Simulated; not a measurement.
## AlCl2 (SMILES [Cl][Al][Cl]): the energy, rung by rung

The species is AlCl2 (3 atoms), meant as a doublet with charge 0. SMILES: `[Cl][Al][Cl]`. The coordinates come from a PBE0-D4/def2-TZVP relaxation.

```tsv
atom	x (Å)	y (Å)	z (Å)
Cl	1.3748	0.8683	0.8387
Al	-0.4321	0.5207	-0.1772
Cl	-0.9536	-1.4538	-0.6747
```

Each level gives the energy change with the Cl1–Al2 bond stretched from 2.102 to 2.627 Å (eV). The values are calculated.

```
            level                    kind  program  value (eV)  less FCI/STO-3G  CPU time (all runs)
       UHF/STO-3G            Hartree–Fock  unnamed        1.53            +0.16               0.82 s
 U-r2SCAN0/STO-3G         hybrid meta-GGA  unnamed        1.36            -0.01                 11 s
    UB3LYP/STO-3G           global hybrid  unnamed        1.14            -0.23                  4 s
    UBHLYP/STO-3G           global hybrid  unnamed        1.32            -0.05                4.1 s
     UPBE0/STO-3G           global hybrid  unnamed        1.28            -0.09                3.8 s
UCAM-B3LYP/STO-3G  range-separated hybrid  unnamed        1.30            -0.07                4.8 s
   UB2PLYP/STO-3G           double hybrid  unnamed        1.28            -0.09                  5 s
  UCCSD(T)/STO-3G   coupled cluster or CI  unnamed        1.37             0.00                1.4 s
       FCI/STO-3G      exact in the basis  unnamed        1.37             0.00                1.3 s
```

FCI/STO-3G is exact within its basis and frozen core, so for wave-function methods in that basis the difference is their error; functionals converge differently with the basis, so for them it is only a difference. The first shape isn't each level's own minimum. The values span 1.14 to 1.53 eV. All rows use very small basis sets, so even the best lies far from the true value. Times are those of the runs behind each value, whatever else they computed, on shared processors: orders of magnitude only.

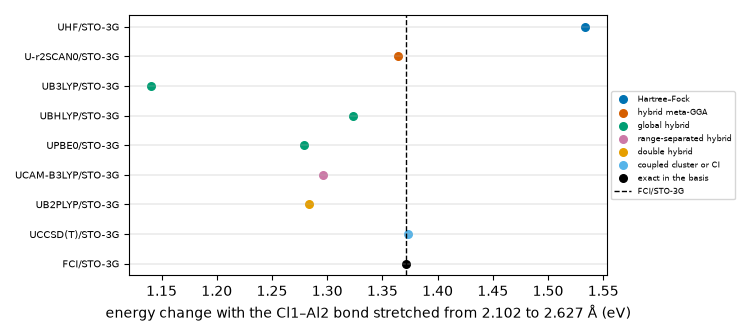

The values of the table, level by level.

Time and hardware: 18 timed runs behind this (inputs of 3 atoms) took 0.41 to 6 s of wall time each (median 2 s), on one thread of Arm Neoverse V2. Launch command of the longest: `dft run run.yaml --threads 1 --pin off --max-ram 2610MiB --events-out events.jsonl --progress --plain --runs-dir runs`. The hosts were shared, and the program was a development build.
